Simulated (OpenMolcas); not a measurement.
# Run report: CF₂O, single-point calculation

The run: single-point calculation of CF₂O, SMILES O=C(F)F. Method and program: HF/ANO-XS-VDZP, RHF, DKH2 (OpenMolcas 26.06).

The geometry comes from this level: PBE0-D4/def2-TZVP.

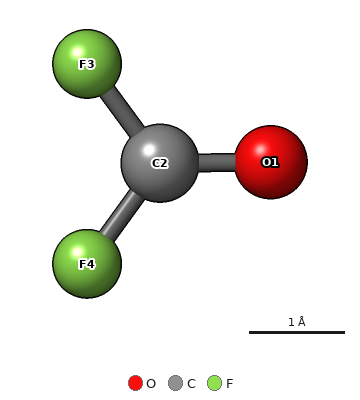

Figure 1. The structure as given in the input (ball-and-stick view, seen on its broad side; atoms are numbered from 1 in the order of the input). Bond lengths as drawn: C–F 1.31 Å and C–O 1.17 Å.

**Input file**
```
* CF2O Hartree-Fock

&GATEWAY
 COORD
 4
 angstrom
 O       -1.242660      -0.157400       0.153910
 C       -0.091830      -0.011630       0.011370
 F        0.845490      -0.826670       0.424670
 F        0.488990       0.995700      -0.589960
 BASIS = ANO-XS-VDZP
 GROUP = NoSym
 RICD

&SEWARD
 RELATIVISTIC = R02E00

&SCF
 PRORBITALS = 1 1
```

Launched with:
```bash
export MOLCAS_MEM=1860
pymolcas step1.input > step1.log
```

**Output**
```
--- Start Module: gateway ---

                                              &GATEWAY

                       available to each process: 1.9 GB of memory, 1 thread

++    Symmetry information:
      ---------------------

                    Character Table for C1

                             E
                    a        1  x, y, xy, Rz, z, xz, Ry, yz, Rx, I
--

++    Basis set information:
      ----------------------

      Basis set label: O.ANO-XS...3S2P1D.

      Electronic valence basis set:
      ------------------
      Associated Effective Charge   8.000000 au
      Associated Actual Charge      8.000000 au
      Nuclear Model: Finite nucleus - Gaussian distribution
        Gaussian exponent, Xi/bohr**(-2):  5.86314E+08

      Shell  nPrim  nBasis  Cartesian Spherical Contaminant
         s       8       3        X
         p       4       2        X
         d       1       1                 X

      Basis set label: C.ANO-XS...3S2P1D.

      Electronic valence basis set:
      ------------------
      Associated Effective Charge   6.000000 au
      Associated Actual Charge      6.000000 au
      Nuclear Model: Finite nucleus - Gaussian distribution
        Gaussian exponent, Xi/bohr**(-2):  6.80775E+08

      Shell  nPrim  nBasis  Cartesian Spherical Contaminant
         s       8       3        X
         p       4       2        X
         d       1       1                 X

      Basis set label: F.ANO-XS...3S2P1D.

      Electronic valence basis set:
      ------------------
      Associated Effective Charge   9.000000 au
      Associated Actual Charge      9.000000 au
      Nuclear Model: Finite nucleus - Gaussian distribution
        Gaussian exponent, Xi/bohr**(-2):  5.35469E+08

      Shell  nPrim  nBasis  Cartesian Spherical Contaminant
         s       8       3        X
         p       4       2        X
         d       1       1                 X
--

++    Molecular structure info:
      -------------------------

                    ************************************************
                    **** Cartesian Coordinates / bohr, angstrom ****
                    ************************************************

     Center  Label                x              y              z                     x              y              z
        1      O1              -2.348287      -0.297443       0.290848             -1.242660      -0.157400       0.153910
        2      C2              -0.173534      -0.021978       0.021486             -0.091830      -0.011630       0.011370
        3      F3               1.597745      -1.562180       0.802510              0.845490      -0.826670       0.424670
        4      F4               0.924057       1.881600      -1.114863              0.488990       0.995700      -0.589960

                    ***************************************
                    *    InterNuclear Distances / bohr    *
                    ***************************************

               1 O1            2 C2            3 F3            4 F4
    1 O1       0.000000
    2 C2       2.208617        0.000000
    3 F3       4.175227        2.473792        0.000000
    4 F4       4.175223        2.473783        3.998724        0.000000

                    *******************************************
                    *    InterNuclear Distances / angstrom    *
                    *******************************************

               1 O1            2 C2            3 F3            4 F4
    1 O1       0.000000
    2 C2       1.168750        0.000000
    3 F3       2.209435        1.309074        0.000000
    4 F4       2.209433        1.309070        2.116034        0.000000

                    **************************************
                    *    Valence Bond Angles / degree    *
                    **************************************
                          Atom centers                 Phi
                      1 O1       2 C2       3 F3       126.08
                      1 O1       2 C2       4 F4       126.08
                      3 F3       2 C2       4 F4       107.84
--

            Nuclear Potential Energy            120.13642291 au

--- Stop Module: gateway /rc=_RC_ALL_IS_WELL_ ---

--- Start Module: seward ---

                                              &SEWARD

                       available to each process: 1.9 GB of memory, 1 thread

               SEWARD will generate:
                  Multipole Moment integrals up to order  2
                  Kinetic Energy integrals
                  Nuclear Attraction integrals (finite nuclei - Gaussian type)
                  One-Electron Hamiltonian integrals
                  Velocity integrals
                  Relativistic Douglas-Kroll-Hess integrals:
                    - Parametrization         : EXP
                    - DKH order of Hamiltonian: 2
                    - DKH order of Properties : 0
                         - multipole moment operators
                         - electric potential operators
                         - contact operators
                  Orbital angular momentum around (  0.1253   0.0159  -0.0155 )
                  Velocity quadrupole around (  0.1253   0.0159  -0.0155 )
                  RI decomposed two-electron repulsion integrals stored Cholesky style
                   - acCD auxiliary basis
                   - CD Threshold:   1.00E-04

                   Integrals are discarded if absolute value <: 1.00E-14
                   Integral cutoff threshold is set to       <: 1.00E-16

            Nuclear Potential Energy            120.13642291 au

      Basis set specifications :
      Symmetry species         a
      Basis functions           56

--- Stop Module: seward /rc=_RC_ALL_IS_WELL_ ---

--- Start Module: scf ---

                                                &SCF

                       available to each process: 1.9 GB of memory, 1 thread

++    Input section:
      --------------

      Header of the integral files:

      Cartesian coordinates in angstrom:
      -----------------------------------------------------
      No.  Label        X            Y            Z
      -----------------------------------------------------
       1   O1        -1.24266000  -0.15740000   0.15391000
       2   C2        -0.09183000  -0.01163000   0.01137000
       3   F3         0.84549000  -0.82667000   0.42467000
       4   F4         0.48899000   0.99570000  -0.58996000
      -----------------------------------------------------
      Nuclear repulsion energy =  120.13642291
--

++    Orbital specifications:
      -----------------------

      Symmetry species               1
                                     a
      Frozen orbitals                0
      Occupied orbitals             16
      Secondary orbitals            40
      Deleted orbitals               0
      Total number of orbitals      56
      Number of basis functions     56
--

      Molecular charge                           0.000

++    Optimization specifications:
      ----------------------------

      SCF Algorithm: LK-RI/DF
      LK screening threshold:                     4.50E-02
      Local-Exchange (LK) algorithm.
       - the density matrix is decomposed
      The actual AO density is used
      Number of density matrices in core                 5
      Maximum number of NDDO SCF iterations            400
      Maximum number of HF SCF iterations              400
      Threshold for SCF energy change             1.00E-09
      Threshold for density matrix                1.00E-04
      Threshold for Fock matrix                   1.50E-04
      Threshold for linear dependence             1.00E-09
      Threshold at which DIIS is turned on        1.50E-01
      Maximum depth in the DIIS procedure                5
      Maximum depth in the BFGS Hessian update          30
      Threshold at which QNR/C2DIIS is turned on  7.50E-02
      Threshold for Norm(delta) (QNR/C2DIIS)      1.00E-03
      All orbitals punched on: SCFORB
--

      Input vectors read from INPORB
      Orbital file label: *Guess orbitals

++ Convergence information
                                   SCF        iterations: Energy and convergence statistics

Iter     Tot. SCF        One-elec.       Two-elec.     Energy      Max Dij or  Max Fij      DNorm      TNorm      AccCon     Time
         Energy          Energy          Energy        Change      Delta Norm                                                in Sec.
   1  -311.205193120  -668.196243896   236.854627863   0.00E+00    3.45E-01*   2.33E-01*    7.96E+00   1.09E+02   None         0.
   2  -311.676905228  -670.841440634   239.028112494  -4.72E-01*   2.55E-01*   1.72E-01*    7.89E+00   1.10E+02   EDIIS        0.
   3  -311.781714751  -671.386513827   239.468376164  -1.05E-01*   1.17E-01*   7.61E-02*    7.80E+00   1.10E+02   EDIIS        0.
   4  -311.843913075  -670.546632338   238.566296351  -6.22E-02*   1.47E-02*   1.91E-02*    7.82E+00   1.10E+02   c2DIIS       0.
   5  -311.852476664  -670.807967670   238.819068093  -8.56E-03*   8.67E-03*   4.35E-03*    7.81E+00   1.10E+02   QNRc2DIIS    0.
   6  -311.852580958  -670.820867790   238.831863919  -1.04E-04*   3.28E-03*   2.91E-03*    7.81E+00   1.10E+02   QNRc2DIIS    0.
   7  -311.852634288  -670.811744204   238.822687003  -5.33E-05*   1.65E-03*   5.29E-04*    7.81E+00   1.10E+02   QNRc2DIIS    0.
   8  -311.852638135  -670.813243523   238.824182476  -3.85E-06*   3.83E-04    1.86E-04*    7.81E+00   1.10E+02   QNRc2DIIS    0.
   9  -311.852638487  -670.814759312   238.825697913  -3.52E-07*   1.91E-04    7.60E-05     7.81E+00   1.10E+02   QNRc2DIIS    0.
  10  -311.852638546  -670.813581387   238.824519929  -5.96E-08*   4.67E-05    1.40E-05     7.81E+00   1.10E+02   QNRc2DIIS    0.
  11  -311.852638551  -670.814218780   238.825157317  -4.26E-09*   1.07E-05    5.85E-06     7.81E+00   1.10E+02   QNRc2DIIS    0.
  12  -311.852638551  -670.814131816   238.825070353  -3.53E-10    3.68E-06    1.69E-06     7.81E+00   1.10E+02   QNRc2DIIS    0.

       Convergence after  12 Iterations
--

 *****************************************************************************************************************************
 *                                             SCF/KS-DFT Program, Final results                                             *
 *                                                       Final Results                                                       *
 *****************************************************************************************************************************

::    Total SCF energy                               -311.8526385510
      One-electron energy                            -670.8141318158
      Two-electron energy                             238.8250703527
      Nuclear repulsion energy                        120.1364229122
      Kinetic energy (interpolated)                   313.2849342526
      Virial theorem                                    0.9954281373
      Total spin, S(S+1)                                0.0000000000
      Total spin, S                                     0.0000000000
      Max non-diagonal density matrix element           0.0000038426
      Max non-diagonal Fock matrix element              0.0000007364

      All orbitals with orbital energies smaller than  E(LUMO)+0.5 are printed

++    Molecular orbitals:
      -------------------

      Title: SCF orbitals

      Molecular orbitals for symmetry species 1: a

          Orbital            1         2         3         4         5         6         7         8         9        10
          Energy          -26.4120  -26.4120  -20.6351  -11.5378   -1.7642   -1.6865   -1.4790   -0.9533   -0.8606   -0.8113
          Occ. No.          2.0000    2.0000    2.0000    2.0000    2.0000    2.0000    2.0000    2.0000    2.0000    2.0000

          Orbital           11        12        13        14        15        16        17        18        19        20
          Energy           -0.7999   -0.7186   -0.6973   -0.6948   -0.5696   -0.5499    0.1728    0.3006    0.4584    0.5090
          Occ. No.          2.0000    2.0000    2.0000    2.0000    2.0000    2.0000    0.0000    0.0000    0.0000    0.0000

          Orbital           21        22        23
          Energy            0.5682    0.6276    0.6400
          Occ. No.          0.0000    0.0000    0.0000

--

++    Molecular charges:
      ------------------

      Mulliken charges per centre and basis function type
      ---------------------------------------------------

                O1      C2      F3      F4
      1s       1.9992  2.0017  1.9992  1.9992
      2s       1.7570  0.7510  1.9015  1.9015
      2px      1.3405  0.5873  1.7000  1.8460
      2pz      1.4929  0.6679  1.8577  1.8063
      2py      1.6753  0.5865  1.7445  1.6499
      3s      -0.0075  0.0731 -0.0050 -0.0050
      3px      0.0007  0.2012 -0.0044 -0.0016
      3pz     -0.0070  0.0183 -0.0033 -0.0043
      3py     -0.0029  0.0784 -0.0035 -0.0053
      3d2+     0.0085  0.0794  0.0011  0.0014
      3d1+     0.0078  0.0917  0.0014  0.0010
      3d0      0.0029  0.0310  0.0010  0.0009
      3d1-     0.0002  0.0335  0.0010  0.0023
      3d2-     0.0063  0.1361  0.0032  0.0021
      Total    8.2739  5.3373  9.1944  9.1944

      N-E     -0.2739  0.6627 -0.1944 -0.1944

      Total electronic charge=   32.000000

      Total            charge=   -0.000000
--

++    Static properties:
      ------------------

      LoProp Charges per center

                   O1       C2       F3       F4
      Nuclear      8.0000   6.0000   9.0000   9.0000
      Electronic  -8.4387  -5.0087  -9.2763  -9.2763

      Total       -0.4387   0.9913  -0.2763  -0.2763
--

++    Natural Bond Order analysis
      ---------------------------
      Based on LoProp computed density
      -------------------------------------------------------------------------------------
      Atom A       Atom B       Bond Order
      -------------------------------------------------------------------------------------
      NBO located      0.999 non-bonded electrons on atom O1
      NBO located      0.993 non-bonded electrons on atom C2
      NBO located      1.000 non-bonded electrons on atom F3
      NBO located      1.013 non-bonded electrons on atom F3
      NBO located      1.000 non-bonded electrons on atom F4
      The remaining   12.421 electrons are to be considered as diffuse
--

++    Molecular properties:
      ---------------------

      Charge (e):
                      =   -0.0000
      Dipole Moment (debye):
      Origin of the operator (angstrom)=    0.0663    0.0084   -0.0082
                   X=  1.1134E+00               Y=  1.4104E-01               Z= -1.3791E-01           Total=  1.1307E+00
      Quadrupole Moment (debye*angstrom):
      Origin of the operator (angstrom)=    0.0663    0.0084   -0.0082
                  XX= -2.3197E+01              XY= -1.9566E-01              XZ=  3.6514E-01              YY= -2.0500E+01
                  YZ=  1.2502E+00              ZZ= -1.9041E+01
      In traceless form (debye*angstrom)
                  XX= -3.4269E+00              XY= -2.9348E-01              XZ=  5.4771E-01              YY=  6.1894E-01
                  YZ=  1.8753E+00              ZZ=  2.8080E+00
--

--- Stop Module: scf /rc=_RC_ALL_IS_WELL_ ---

.##################.
.# Happy landing! #.
.##################.

    Timing: Wall=1.70 User=1.42 System=0.22
```

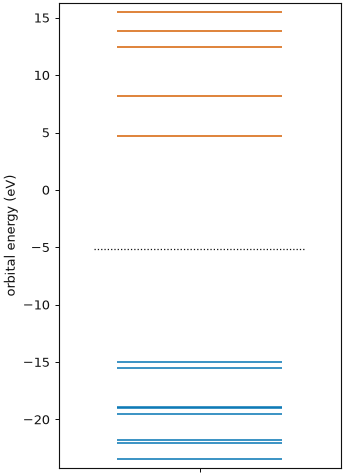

Figure 2. Orbital energies near the frontier; the dotted line parts filled from empty levels, and levels within 0.02 eV of each other stand side by side. Highest filled −14.96 eV, lowest empty 4.70 eV, 19.66 eV apart.

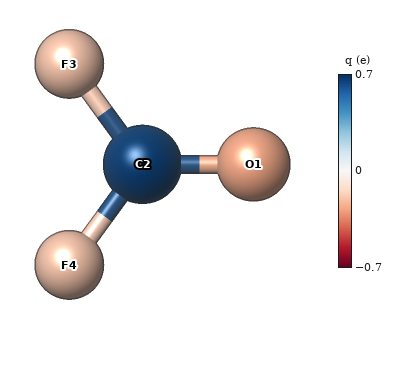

Figure 3. Mulliken charges, as the colour of each atom (ball-and-stick view, seen on its broad side; atoms are numbered from 1 in the order of the input). By element: O −0.27, C +0.66 and F −0.19 e.

**Key numbers**

- outcome: converged
- total energy: −311.852639 hartree
- basis functions: 56
- HOMO: −14.96 eV
- LUMO: 4.70 eV
- dipole moment: 1.13 debye
- hardware: 1 thread of Arm Neoverse V2, 24 GiB of memory available, shared host
- wall time: 1.9 s
- peak memory: 0.084 GiB
